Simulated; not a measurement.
## BiSb (model cell, started as rocksalt type): relaxing the cell for a phonon run

Aim: bring BiSb (model cell, started as rocksalt type) to small forces and stress, as phonons need.

Program: an electronic-structure code. Level of theory: DFT PBE, scalar-relativistic, plane waves, PAW. Results are calculated unless marked as measured.

The structure was built from a prototype and need not be the compound's stable phase.

## (1) Starting point

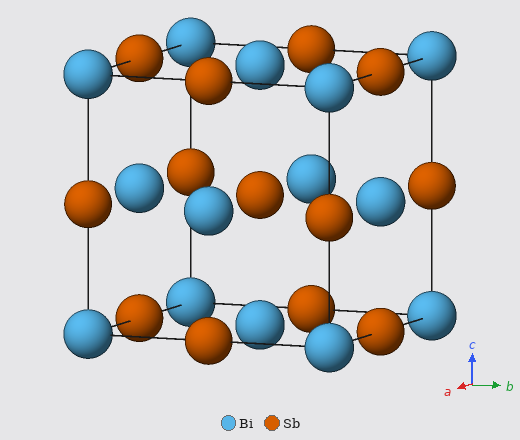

The starting structure, seen slightly off an axis (bismuth blue, antimony orange). This picture shows the conventional cell, with its axes. Some periodic images of atoms are drawn too.

## (2) A coarse first look

First a cheap look: the gap decides the mesh and the occupations, the pressure tells how far the cell has to move.

File input.yaml:

```yaml
crystal:
  lattice:
    - [0.0, 3.28, 3.28]
    - [3.28, 0.0, 3.28]
    - [3.28, 3.28, 0.0]
  atoms:
    - { symbol: Bi, position: [0.0, 0.0, 0.0] }
    - { symbol: Sb, position: [0.5, 0.5, 0.5] }
kpoints:
  mp_grid: { grid: [6, 6, 6] }
hamiltonian:
  xc: pbe
scf:
  occupations: { method: gaussian, width: 0.1 }
output:
  forces: true
  stress: true
  eigenvalues: true
```

Command:

```
$ dft run input.yaml --threads 4 --pin off --max-ram 7168MiB --backend cpu --events-out ev --progress --plain --runs-dir out
```

Numbers of over 12 decimals in the logs are rounded to 6 here.

Output:

```text
Engine: dft, aarch64-unknown-linux-gnu
Pseudopotentials: kind: paw
Pseudopotential: Bi, paw, valence charge 15, recommended cutoff 420 eV (normal), Bi.paw
Pseudopotential: Sb, paw, valence charge 15, recommended cutoff 420 eV (normal), Sb.paw
Functional definition: PBE
  parameter kappa = 0.804
  parameter beta = 0.066725
  exchange = pbe_x(kappa = kappa, mu = beta*pi^2/3)
[...]
--- Band table (eV; the first three rows and the last of 16) ---
  k-point 0: bands = [... 11 lower, 2.2870, 7.3222, 7.3222, 7.3222, 11.6099, 11.6099, 11.6099, 13.8572]
  k-point 1: bands = [... 11 lower, 1.6619, 7.4065, 7.4065, 7.5528, 10.6924, 10.7629, 10.7629, 13.6884]
  k-point 2: bands = [... 11 lower, 0.3757, 7.7231, 7.7231, 7.9240, 9.4315, 9.4344, 9.4344, 14.6673]
  k-point 15: bands = [... 11 lower, 0.1820, 4.3116, 5.1396, 7.2411, 10.5598, 12.6733, 13.6090, 14.3642]
[key lines of the parts left out:]
SCF converged after 7 iterations
Free energy (F): -18880.896763 eV
Fermi energy:    8.627155 eV
P = ⅓ Tr σ = -3.1864 GPa (-31.864 kbar)
```

Wall time 0.47 s (4 threads of Arm Neoverse V2, shared host); peak memory 0.34 GiB; 1.5 s of CPU time.

This step gave:

- pressure: -3.186 GPa
- volume per atom: 35.29 Å³
- gap on the k-mesh: 0 eV

The coarse mesh shows no gap and a pressure of -3.2 GPa.

## (3) Bringing the structure to rest

The cell and atoms are relaxed, since residual forces and stress would shift the frequencies.

input.yaml, the sections that differ from step 2:

```yaml
kpoints:
  mp_grid: { grid: [10, 10, 10] }
output:
  forces: true
  stress: true
  eigenvalues: true
  write_density: true
  write_potential: true
  elf: true
  volumetric_format: npy
relax:
  adjacent_minimum: "off"
  f_tol: 0.005
  max_steps: 80
  cell: { stress_tol: 0.05 }
# crystal, hamiltonian, scf: as in step 2
```

Output:

```text
[...]
Crystal: 2 atoms, lattice volume = 70.575 Å³
Basis set: ecut = 420 eV, 1411 PW (Γ), exchange–correlation on 64×64×64 points (8 copies of the dense FFT grid, shifted against one another)
Bands: 19, of which v1, the nominal top of the filled ones, is band 15 counted from 1 (14 counted from 0)
Symmetry: 48 space group operations
[...]
k-points: 47 of 1000
[...]
SCF iter   1: F=—  HF=-18880.908685 eV  |F-HF|=—  |Δ(HF+E_count)|=         —  Δρ=1.24e-3  dr2=1.94e-3  ethr=1.77e-3  ⟨swp⟩=5.9  Hψ=4438  notcnv=0
[...]
SCF iter   6: F=-18880.906750 eV  HF=-18880.906750 eV  |F-HF|=5.14e-8  |Δ(HF+E_count)|=   2.84e-7  Δρ=8.47e-6  dr2=5.58e-8  ethr=3.33e-10  ⟨swp⟩=8.2  Hψ=6622  notcnv=0
SCF 1 converged in 6 iterations: F = -18880.906750 eV  dr2 = 5.58e-8
[...]
relax step   1: F+E_penalty+E_count = -18880.90674999 eV  Δ(F+E_penalty+E_count) = +0.000e0 eV  max|allowed force component| = 5.404e-29 eV/Å  Δτ_max = 0.0000 Å  P = -3.254 GPa  Ω = 70.575 Å³  (6 SCF iters, dr2 threshold 1.00e-7 eV, accepted)
Crystal: 2 atoms, lattice volume = 63.834 Å³
Basis set: ecut = 420 eV, 1243 PW (Γ), exchange–correlation on 64×64×64 points (8 copies of the dense FFT grid, shifted against one another)
[...]
iter 1 solved again at ethr=7.32e-6 eV; its pass at ethr=3.10e-3 eV (dr2=2.20e-3 eV) is discarded
[...]
SCF iter   6: F=-18880.958624 eV  HF=-18880.958624 eV  |F-HF|=1.41e-8  |Δ(HF+E_count)|=   5.82e-7  Δρ=6.38e-6  dr2=2.71e-8  ethr=6.67e-10  ⟨swp⟩=11.3  Hψ=7302  notcnv=0
SCF 2 converged in 6 iterations: F = -18880.958624 eV  dr2 = 2.71e-8
relax step   2: F+E_penalty+E_count = -18880.95862426 eV  Δ(F+E_penalty+E_count) = -5.187e-2 eV  max|allowed force component| = 2.794e-29 eV/Å  Δτ_max = 0.0000 Å  P = +1.284 GPa  Ω = 63.834 Å³  energy of the carried Pulay correction = +1.235e-3 eV  (6 SCF iters, dr2 threshold 2.00e-7 eV, accepted)
Crystal: 2 atoms, lattice volume = 65.606 Å³
[...]
SCF iter   5: F=-18880.964216 eV  HF=-18880.964216 eV  |F-HF|=5.45e-8  |Δ(HF+E_count)|=   7.01e-7  Δρ=7.43e-6  dr2=3.98e-8  ethr=6.67e-10  ⟨swp⟩=11.3  Hψ=7123  notcnv=0
SCF 3 converged in 5 iterations: F = -18880.964216 eV  dr2 = 3.98e-8
relax step   3: F+E_penalty+E_count = -18880.96421608 eV  Δ(F+E_penalty+E_count) = -5.592e-3 eV  max|allowed force component| = 1.374e-29 eV/Å  Δτ_max = 0.0000 Å  P = -0.175 GPa  Ω = 65.606 Å³  energy of the carried Pulay correction = +8.981e-4 eV  (5 SCF iters, dr2 threshold 2.00e-7 eV, accepted)
[...]
relax step   4: F+E_penalty+E_count = -18880.96438137 eV  Δ(F+E_penalty+E_count) = -1.653e-4 eV  max|allowed force component| = 9.861e-30 eV/Å  Δτ_max = 0.0000 Å  P = -0.007 GPa  Ω = 65.389 Å³  energy of the carried Pulay correction = +9.389e-4 eV  (3 SCF iters, dr2 threshold 7.66e-8 eV, accepted)
[...]
SCF iter   6: F=-18880.963365 eV  HF=-18880.963365 eV  |F-HF|=7.28e-12  |Δ(HF+E_count)|=  3.89e-10  Δρ=1.65e-7  dr2=1.31e-11  ethr=1.00e-12  ⟨swp⟩=5.0  Hψ=4803  notcnv=0
SCF 5 converged in 6 iterations: F = -18880.963365 eV  dr2 = 1.31e-11
relax step   5: F+E_penalty+E_count = -18880.96336494 eV  Δ(F+E_penalty+E_count) = +1.016e-3 eV  max|allowed force component| = 1.749e-29 eV/Å  Δτ_max = 0.0000 Å  P = -0.005 GPa  Ω = 65.389 Å³  stress off target by 5.28e-3 GPa  SCF on the basis re-selected at this cell (its energy is not comparable with the rows above)  (6 SCF iters)
basis re-selected at this cell: Δ(F+E_penalty+E_count) = +1.016e-3 eV, ΔP = +0.002 GPa vs the last step (what re-selecting the basis moved, of the pressure what is left beyond the Pulay correction that the steps carried, after the strain that the cell walked since its last selection, with what the two solves' SCF thresholds leave and, on support functions, any second-order correction that the steps lacked; it is no m [...]
SCF converged after 6 iterations
Free energy (F): -18880.963365 eV
[...]
Internal energy: -18880.957753 eV  (E = F + TS)
E sigma→0 (E₀):  -18880.960559 eV
Entropy (-TS):   -0.005612 eV (-2.806 meV/atom)
Fermi energy:    9.674471 eV
[...]
--- Stress (GPa, compression-positive) ---
       -0.005279      -0.000000      -0.000000
       -0.000000      -0.005279      -0.000000
       -0.000000       0.000000      -0.005279
  P = ⅓ Tr σ = -0.0053 GPa (-0.053 kbar)
--- Band table (eV; the first three rows and the last of 47) ---
  k-point 0: bands = [... 11 lower, 3.7115, 8.2889, 8.2889, 8.2889, 12.9056, 12.9056, 12.9056, 14.9065]
  k-point 1: bands = [... 11 lower, 3.3972, 8.3182, 8.3182, 8.4313, 12.4818, 12.5039, 12.5039, 14.7118]
  k-point 2: bands = [... 11 lower, 2.6245, 8.4177, 8.4177, 8.7151, 11.6591, 11.6721, 11.6721, 14.8010]
  k-point 46: bands = [... 11 lower, 1.0094, 5.1207, 5.6752, 8.8572, 11.0620, 14.1609, 15.3413, 15.7347]
--- Relaxed structure (4 steps of the walk, 4 accepted, 1 SCFs on fresh bases) ---
  F+E_penalty+E_count = -18880.96336494 eV   max|allowed force component| = 1.749e-29 eV/Å   (the final SCF, on the basis selected at the relaxed cell)
  cell:  # Å, volume = 65.3886 Å³
    - [0, 3.197598, 3.197598]
    - [3.197598, 0, 3.197598]
    - [3.197598, 3.197598, 0]
  atoms:
    - { symbol: Bi, position: [0, 0, 0] }
    - { symbol: Sb, position: [0.5, 0.5, 0.5] }
```

It took 4.9 s on 4 threads; peak memory 0.41 GiB.

Step by step:

| step | energy less that of the first step (eV) | largest force component (eV/Å) | pressure (GPa) | volume (Å³) |
| --- | --- | --- | --- | --- |
| 1 | 0.0000 | 0.0000 | -3.25 | 70.58 |
| 2 | -0.0519 | 0.0000 | 1.28 | 63.83 |
| 3 | -0.0575 | 0.0000 | -0.18 | 65.61 |
| 4 | -0.0576 | 0.0000 | -0.01 | 65.39 |
| 5* | -0.0566 | 0.0000 | -0.01 | 65.39 |

Relaxation steps marked * repeat the geometry before them on a plane-wave basis chosen anew for their cell, so energy and pressure can jump there.

Forces are held to the 48 operations that the run works with; a distortion that breaks them can't arise in this run.

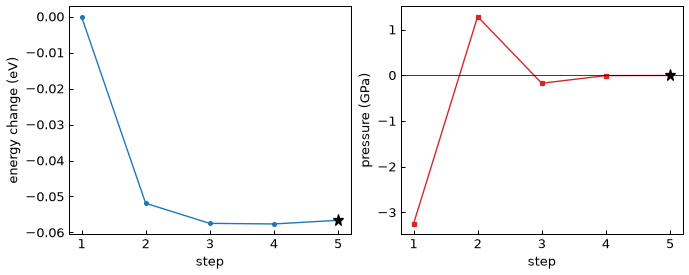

Energy and pressure along the relaxation. Stars mark steps on a basis chosen anew.

| conventional cell, symmetrised | before | after | change |
| --- | --- | --- | --- |
| a (Å) | 6.560 | 6.395 | -2.5 % |
| b (Å) | 6.560 | 6.395 | -2.5 % |
| c (Å) | 6.560 | 6.395 | -2.5 % |
| volume (Å³/atom) | 35.29 | 32.69 | -7.3 % |

The relaxed structure:

```xyz
2
Lattice="0.0000 3.1976 3.1976 3.1976 0.0000 3.1976 3.1976 3.1976 0.0000" Properties=species:S:1:pos:R:3 pbc="T T T"
Bi    0.0000    0.0000    0.0000
Sb    3.1976    3.1976    3.1976
```

This step gave:

- pressure: -0.005279 GPa
- volume per atom: 32.69 Å³

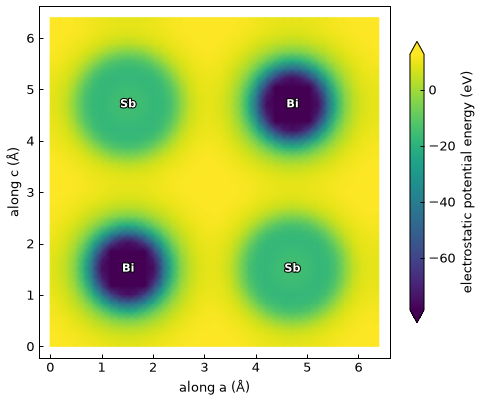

Electrostatic potential energy in the ac plane of the conventional cell at fractional y = 0.000, with atoms of Bi and Sb within 0.2 Å of it. With pseudopotentials it is smooth inside the atoms' cores, unlike the true potential. The map starts off the cell's origin, so that atoms lie inside it.

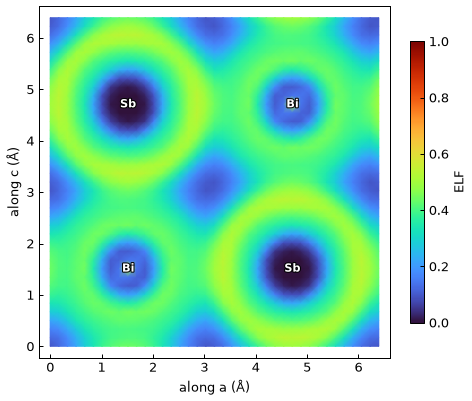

ELF in the ac plane of the conventional cell at fractional y = 0.000, with atoms of Bi and Sb within 0.2 Å of it. It is the smooth field of the valence electrons, not physical close to the nuclei. The map starts off the cell's origin, so that atoms lie inside it.

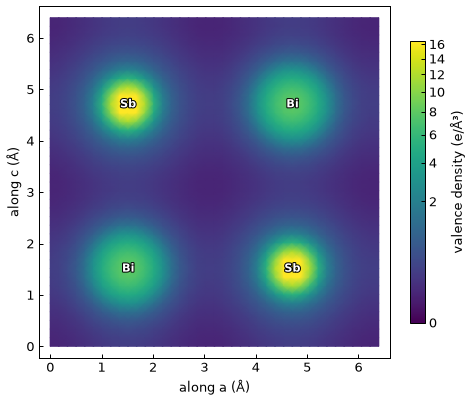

Valence density in the ac plane of the conventional cell at fractional y = 0.000, with atoms of Bi and Sb within 0.2 Å of it. It is the smooth field of the valence electrons, not physical close to the nuclei. The map starts off the cell's origin, so that atoms lie inside it. The colour scale is stretched toward low values.

In this step the volume went from 35.29 to 32.69 Å³/atom.

## (4) Relaxing to small forces for the phonons

Phonons need a cell at rest on their own settings, so the relaxation is repeated with tight tolerances on forces and stress, using the mesh and the filling of the phonon run that follows.

File input.yaml:

```yaml
crystal:
  lattice:
    - [0.0, 3.1975984239, 3.1975984239]
    - [3.1975984239, 0.0, 3.1975984239]
    - [3.1975984239, 3.1975984239, 0.0]
  atoms:
    - { symbol: Bi, position: [0.0, 0.0, 0.0] }
    - { symbol: Sb, position: [0.5, 0.5, 0.5] }
kpoints:
  mp_grid: { grid: [12, 12, 12] }
hamiltonian:
  xc: pbe
scf:
  occupations: { method: methfessel_paxton, width: 0.15 }
output:
  forces: true
  stress: true
  eigenvalues: true
relax:
  adjacent_minimum: "off"
  f_tol: 0.001
  max_steps: 60
  cell: { stress_tol: 0.01 }
```

Output:

```text
[...]
Crystal: 2 atoms, lattice volume = 65.389 Å³
Basis set: ecut = 420 eV, 1243 PW (Γ), exchange–correlation on 64×64×64 points (8 copies of the dense FFT grid, shifted against one another)
Bands: 19, of which v1, the nominal top of the filled ones, is band 15 counted from 1 (14 counted from 0)
Symmetry: 48 space group operations
[...]
k-points: 72 of 1728
[...]
k-point 71: bands = [... 11 lower, 0.9333, 5.3805, 5.3805, 9.7508, 10.0729, 15.0015, 15.0015, 15.6526]
--- Relaxed structure (2 steps of the walk, 2 accepted, 1 SCFs on fresh bases) ---
[...]
cell:  # Å, volume = 65.4096 Å³
    - [0, 3.197941, 3.197941]
    - [3.197941, 0, 3.197941]
    - [3.197941, 3.197941, 0]
  atoms:
    - { symbol: Bi, position: [0, 0, 0] }
    - { symbol: Sb, position: [0.5, 0.5, 0.5] }
[key lines of the parts left out:]
SCF converged after 8 iterations
Free energy (F): -18880.962845 eV
Fermi energy:    9.703186 eV
P = ⅓ Tr σ = -0.0056 GPa (-0.056 kbar)
```

Elapsed: 3.8 s, on 4 threads; peak memory 0.43 GiB; 14 s of CPU time.

Little changed from the start: no atom moved by 0.005 Å and no cell edge by 0.1 %.

This step gave:

```yaml
pressure: -0.005567 GPa
volume_per_atom: 32.70 Å³
```

The forces vanish by symmetry and the pressure is -0.006 GPa, within the tolerances set. The cell now holds 32.70 Å³/atom.

## (5) What came out

```json
{
  "space group after relaxation (within 0.01 Å)": "Fm-3m",
  "lattice constant a": "6.396 Å",
  "lattice constant b": "6.396 Å",
  "lattice constant c": "6.396 Å",
  "volume per atom": "32.7 Å³"
}
```

The forces vanish by symmetry and the pressure is -0.006 GPa, within the tolerances set. The cell now holds 32.70 Å³/atom. The relaxation keeps the symmetry of its start, so it says nothing on stability against lower symmetry. Spin-orbit coupling is left out, which can matter for the heavy elements here. The starting cell was built on a prototype and not taken from a measurement, so the phase need not exist.

[Logs are printed without paths, hosts, clocks, repeated set-up lines and the standing remarks that a program may print on its own settings, such as how far it seeks lower states.]

[Hosts, paths, dates, database ids (printed as entryN), source tags and the programs' standing remarks are cut or masked in the printed files.]
